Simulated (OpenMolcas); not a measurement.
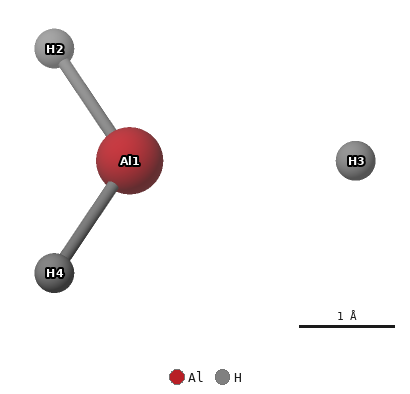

**Figure 1.** The input geometry (ball-and-stick view, seen at a tilt; atoms are numbered from 1 in the order of the input). Sticks mark near contacts. Bond lengths as drawn: Al–H 1.59 Å.

# Run report: AlH3, single-point calculation

- system: AlH3
- method: CASPT2/3-21G (OpenMolcas 26.06)

A bond length was changed on purpose from its optimised value.

Input file
```
>>> EXPORT MOLCAS_PRINT=2
&GATEWAY
BASLIB
$CurrDir
COORD
4
angstrom
Al       0.690918       0.393781      -0.060197
H        1.310418       1.079481       1.228503
H       -1.340800      -0.832000       0.105100
H        1.426618       0.524281      -1.458997
BASIS
3-21G
GROUP
NoSym
&SEWARD
&RASSCF
FILEORB
$CurrDir/step2.RasOrb
SPIN
1
NACTEL
6 0 0
INACTIVE
5
RAS2
7
ORBLISTING
Nothing
ORBAPPEAR
Compact
&CASPT2
IPEA
0
IMAGINARY
0.1
FROZEN
5
```

Run as:
```bash
export MOLCAS_MEM=1860
pymolcas step4.inp > step4.log
```

The program's output
```
--- Start Module: gateway ---

                                              &GATEWAY

                       available to each process: 1.9 GB of memory, 1 thread

 Basis Set     1 Label: AL.3-21G
 Basis set is read from library:.
 basistype.tbl is not found

 Basis Set     2 Label: H.3-21G
 Basis set is read from library:.
 basistype.tbl is not found

++    Symmetry information:
      ---------------------

                    Character Table for C1

                             E
                    a        1  x, y, xy, Rz, z, xz, Ry, yz, Rx, I
--

++    Basis set information:
      ----------------------

      Basis set label: AL.3-21G.........

      Electronic valence basis set:
      ------------------
      Associated Effective Charge  13.000000 au
      Associated Actual Charge     13.000000 au
      Nuclear Model: Point charge

      Shell  nPrim  nBasis  Cartesian Spherical Contaminant
         s       9       4        X
         p       6       3        X

      Basis set label: H.3-21G.........

      Electronic valence basis set:
      ------------------
      Associated Effective Charge   1.000000 au
      Associated Actual Charge      1.000000 au
      Nuclear Model: Point charge

      Shell  nPrim  nBasis  Cartesian Spherical Contaminant
         s       3       2        X
--

++    Molecular structure info:
      -------------------------

                    ************************************************
                    **** Cartesian Coordinates / bohr, angstrom ****
                    ************************************************

     Center  Label                x              y              z                     x              y              z
        1      AL1              1.305646       0.744138      -0.113756              0.690918       0.393781      -0.060197
        2      H2               2.476331       2.039923       2.321534              1.310418       1.079481       1.228503
        3      H3              -2.533745      -1.572252       0.198610             -1.340800      -0.832000       0.105100
        4      H4               2.695917       0.990748      -2.757105              1.426618       0.524281      -1.458997

                    ***************************************
                    *    InterNuclear Distances / bohr    *
                    ***************************************

               1 AL1           2 H2            3 H3            4 H4
    1 AL1      0.000000
    2 H2       2.996698        0.000000
    3 H3       4.494903        6.531116        0.000000
    4 H4       2.996826        5.190526        6.531048        0.000000

                    *******************************************
                    *    InterNuclear Distances / angstrom    *
                    *******************************************

               1 AL1           2 H2            3 H3            4 H4
    1 AL1      0.000000
    2 H2       1.585784        0.000000
    3 H3       2.378600        3.456118        0.000000
    4 H4       1.585852        2.746708        3.456082        0.000000

                    **************************************
                    *    Valence Bond Angles / degree    *
                    **************************************
                          Atom centers                 Phi
                      2 H2       1 AL1      4 H4       120.00
--

            Nuclear Potential Energy             12.06708199 au

--- Stop Module: gateway /rc=_RC_ALL_IS_WELL_ ---

--- Start Module: seward ---

                                              &SEWARD

                       available to each process: 1.9 GB of memory, 1 thread

               SEWARD will generate:
                  Multipole Moment integrals up to order  2
                  Kinetic Energy integrals
                  Nuclear Attraction integrals (point charge)
                  One-Electron Hamiltonian integrals
                  Velocity integrals
                  Orbital angular momentum around (  1.2627   0.7181  -0.1103 )
                  Velocity quadrupole around (  1.2627   0.7181  -0.1103 )
                  Two-Electron Repulsion integrals

                   Integrals are discarded if absolute value <: 1.00E-14
                   Integral cutoff threshold is set to       <: 1.00E-16

            Nuclear Potential Energy             12.06708199 au

      Basis set specifications :
      Symmetry species         a
      Basis functions           19

--- Stop Module: seward /rc=_RC_ALL_IS_WELL_ ---

--- Start Module: rasscf ---

                                              &RASSCF

                       available to each process: 1.9 GB of memory, 1 thread

      Header of the ONEINT file:
      --------------------------

      OrdInt status: non-squared

      Cartesian coordinates in angstrom:
      -----------------------------------------------------
      No.  Label        X            Y            Z
      -----------------------------------------------------
       1   AL1        0.69091800   0.39378100  -0.06019700
       2   H2         1.31041800   1.07948100   1.22850300
       3   H3        -1.34080000  -0.83200000   0.10510000
       4   H4         1.42661800   0.52428100  -1.45899700
      -----------------------------------------------------
      Nuclear repulsion energy =   12.06708199

++    Wave function specifications:
      -----------------------------

      Number of closed shell electrons          10
      Number of electrons in active shells       6
      Max number of holes in RAS1 space          0
      Max nr of electrons in RAS3 space          0
      Number of inactive orbitals                5
      Number of active orbitals                  7
      Number of secondary orbitals               7
      Spin quantum number                      0.0
      State symmetry                             1
--

++    Orbital specifications:
      -----------------------

      Symmetry species                           1
                                                 a
      Frozen orbitals                            0
      Inactive orbitals                          5
      Active orbitals                            7
      RAS1 orbitals                              0
      RAS2 orbitals                              7
      RAS3 orbitals                              0
      Secondary orbitals                         7
      Deleted orbitals                           0
      Number of basis functions                 19
--

++    CI expansion specifications:
      ----------------------------

      Number of CSFs                           490
      Number of spin combinations              630
      Number of determinants                  1225
      Number of root(s) required                 1
      Root chosen for geometry opt.              1
      CI root used                               1

      highest root included in the CI            1
      max. size of the explicit Hamiltonian    200
--

++    Optimization specifications:
      ----------------------------

      RASSCF algorithm: Conventional
      Maximum number of macro iterations       200
      Maximum number of SX iterations          100
      Threshold for RASSCF energy            1.000E-08
      Threshold for max MO rotation          1.000E-01
      Threshold for max BLB element          1.000E-04
      Level shift parameter                  5.000E-01
      Make Quasi-Newton update
--

      The MO-coefficients are taken from the file:
      step2.RasOrb
      Title: RASSCF average (pseudo-natural) orbitals

      Total molecular charge    0.00

      ************************************************************************************************************************
      *                                            Wave function control section                                             *
      ************************************************************************************************************************

                                         RASSCF iterations: Energy and convergence statistics
                                         ----------------------------------------------------

          iter iter root      energy       change     param      element    value   shift minimum  type update hh:mm:ss
 Nr of preliminary CI iterations:   4
        1   1    3    1  -242.28055294    0.00E+00   4.95E-05    7  17 1 -3.97E-05   0.00   0.00    SX    NO    0:00:00
        2   1    3    1  -242.28055294   -1.49E-09   2.32E-05    7  17 1 -5.17E-06   0.00   0.00    SX    NO    0:00:00
        3   1    3    1  -242.28055294   -8.07E-11   1.09E-05    7  15 1  1.35E-06   0.00   0.00    SX    NO    0:00:00
        4   4    3    1  -242.28055304   -1.03E-07*  3.48E-05    7  17 1  3.09E-05   0.00   0.00    SX    NO    0:00:00
        5   1    3    1  -242.28055304   -9.31E-10   1.97E-05    7  17 1  4.01E-06   0.00   1.18    QN   YES    0:00:00
      Convergence after  5 iterations
        6   1    3    1  -242.28055304   -4.81E-11   1.97E-05    7  15 1 -5.42E-07   0.00   1.18    QN   YES    0:00:00

      ************************************************************************************************************************
                                                      Wave function printout:
                       occupation of active orbitals, and spin coupling of open shells (u,d: Spin up or down)
      ************************************************************************************************************************

      Note: transformation to natural orbitals
      has been made, which may change the order of the CSFs.

      printout of CI-coefficients larger than  0.05 for root  1
      energy=    -242.280553
      conf/sym  1111111     Coeff  Weight
             1  2220000  -0.95596 0.91386
            16  2200200   0.23292 0.05425
            49  2020020   0.05108 0.00261
            51  2020u0d   0.05172 0.00268
            53  2020002   0.06212 0.00386
            58  ud20ud0   0.05671 0.00322
            62  ud200ud   0.07775 0.00605

      Natural orbitals and occupation numbers for root  1
      sym 1:   1.974781   1.967566   1.881534   0.007615   0.121678   0.019394   0.027432

      ************************************************************************************************************************
      *                                                    Final results                                                     *
      ************************************************************************************************************************

++    Final optimization conditions:
      ------------------------------

      Average CI energy                            -242.28055304
      RASSCF energy for state  1                   -242.28055304
      Super-CI energy                                -0.00000000
      RASSCF energy change                            0.00000000
      Max change in MO coefficients              -3.328E-05
      Max non-diagonal density matrix element     1.971E-05
      Maximum BLB matrix element                 -5.420E-07
      (orbital pair   7,  15 in symmetry   1)
      Norm of electronic gradient            1.193E-06
--

      Final state energy(ies):
      ------------------------

::    RASSCF root number  1 Total energy:   -242.28055304
      Von Neumann Entropy (Root   1) =  0.55021

      Mulliken population analysis for root number:  1
      -----------------------------------------------

++    Molecular charges:
      ------------------

      Mulliken charges per centre
      ---------------------------

                AL1     H2      H3      H4
      Total   12.4813  1.2064  1.1058  1.2064

      N-E      0.5187 -0.2064 -0.1058 -0.2064

      Total electronic charge=   16.000000

      Total            charge=   -0.000000
--

      Expectation values of various properties for root number:  1
      -----------------------------------------------------------

++    Molecular properties:
      ---------------------

      Charge (e):
                      =   -0.0000
      Dipole Moment (debye):
      Origin of the operator (angstrom)=    0.6682    0.3800   -0.0583
                   X=  8.4696E-01               Y=  5.1277E-01               Z= -6.9076E-02           Total=  9.9249E-01
      Quadrupole Moment (debye*angstrom):
      Origin of the operator (angstrom)=    0.6682    0.3800   -0.0583
                  XX= -1.8909E+01              XY= -3.6691E+00              XZ=  7.7718E-01              YY= -1.5236E+01
                  YZ= -1.0095E+00              ZZ= -1.9113E+01
      In traceless form (debye*angstrom)
                  XX= -1.7351E+00              XY= -5.5036E+00              XZ=  1.1658E+00              YY=  3.7750E+00
                  YZ= -1.5143E+00              ZZ= -2.0399E+00
--

      Average orbitals are written to the RASORB file
      Natural orbitals for root   1 are written to the RASORB.1 file
      Spin density orbitals for root   1 are written to the SPDORB.1 file

--- Stop Module: rasscf /rc=_RC_ALL_IS_WELL_ ---

--- Start Module: caspt2 ---

                                              &CASPT2

                       available to each process: 1.9 GB of memory, 1 thread

 ###############################################################################
 ###    WARNING: User changed nr of frozen orbitals.                         ###
 ###############################################################################

++    Wave function specifications:
      -----------------------------

      Number of closed shell electrons           0
      Number of electrons in active shells       6
      Max number of holes in RAS1 space          0
      Max number of electrons in RAS3 space      0
      Number of inactive orbitals                0
      Number of active orbitals                  7
      Number of secondary orbitals               7
      Spin quantum number                      0.0
      State symmetry                             1
      Number of CSFs                           490
      Number of CASSCF root(s) available         1
      CASPT2 state passed to geometry opt.       1
      A file JOBMIX will be created
      This is a CASSCF or RASSCF reference function
--

++    Orbital specifications:
      -----------------------

      Symmetry species                           1
                                                 a
      Frozen orbitals                            5
      Inactive orbitals                          0
      Active orbitals                            7
      Secondary orbitals                         7
      Deleted orbitals                           0
      Number of basis functions                 19
--

++    CASPT2 specifications:
      ----------------------

      Type of calculation                        SS-CASPT2
      Fock operator                              state-specific
      IPEA shift                                 0.00
      Real shift                                 0.00
      Imaginary shift                            0.10
      The input orbitals will be transformed to quasi-canonical
--

--------------------------------------------------------------------------------
 Estimated memory requirements:
  POLY3 :                   294488
  RHS:                      314190
  SIGMA :                   259604
  PRPCTL:                        0
 Available workspace:    232483352

++ CASPT2 computation for group   1

********************************************************************************
 Multi-State initialization phase begins for group   1
--------------------------------------------------------------------------------
********************************************************************************
 Compute H0 matrices for state    1
--------------------------------------------------------------------------------
--------------------------------------------------------------------------------
 H0 matrices have been computed.

********************************************************************************
  CASPT2 EQUATION SOLUTION
--------------------------------------------------------------------------------

  Total nr of CASPT2 parameters:
   Before reduction:        3626
   After  reduction:        3528

 Variance of |WF0>:       0.0169904733

 The contributions to the second order correlation energy in atomic units.
-----------------------------------------------------------------------------------------------------------------------------
  IT.      VJTU        VJTI        ATVX        AIVX        VJAI        BVAT        BJAT        BJAI        TOTAL       RNORM
-----------------------------------------------------------------------------------------------------------------------------
   1     0.000000    0.000000   -0.002929    0.000000    0.000000   -0.005356    0.000000    0.000000   -0.008285    0.004988
   2     0.000000    0.000000   -0.003061    0.000000    0.000000   -0.005439    0.000000    0.000000   -0.008501    0.000499
   3     0.000000    0.000000   -0.003062    0.000000    0.000000   -0.005440    0.000000    0.000000   -0.008502    0.000106
   4     0.000000    0.000000   -0.003061    0.000000    0.000000   -0.005439    0.000000    0.000000   -0.008500    0.000015
   5     0.000000    0.000000   -0.003061    0.000000    0.000000   -0.005439    0.000000    0.000000   -0.008500    0.000003
-----------------------------------------------------------------------------------------------------------------------------

  FINAL CASPT2 RESULT:

      Reference energy:        -242.2805530408
      E2 (Non-variational):      -0.0084997535
      Shift correction:          -0.0000293036
      E2 (Variational):          -0.0085290572
      Total energy:            -242.2890820980
      Residual norm:              0.0000003829
      Reference weight:           0.99518

      Contributions to the CASPT2 correlation energy
      Active & Virtual Only:         -0.0084997535
      One Inactive Excited:           0.0000000000
      Two Inactive Excited:           0.0000000000

++ Denominators, etc.
--------------------------------------------------------------------------------------------------------------
 Report on small energy denominators, large coefficients, and large energy contributions.
CASE  SYMM ACTIVE-MIX  NON-ACTIVE INDICES          DENOMINATOR     RHS VALUE       COEFFICIENT     CONTRIBUTION
--

   (Skipping property calculation,
    use PROP keyword to activate)
--

  Total CASPT2 energies:
::    CASPT2 Root  1     Total energy:   -242.28908210

  A NEW JOBIPH FILE NAMED 'JOBMIX' IS PREPARED.
********************************************************************************
--- Stop Module: caspt2 /rc=_RC_ALL_IS_WELL_ ---

.##################.
.# Happy landing! #.
.##################.

    Timing: Wall=1.52 User=1.19 System=0.33
```

Results in brief

```tsv
quantity	value
outcome	converged
total energy	−242.289082 hartree
CASSCF energy	−242.280553 hartree
basis functions	19
hardware	1 thread of Arm Neoverse V2, 24 GiB of memory available, shared host
wall time	1.7 s
peak memory	0.37 GiB
```
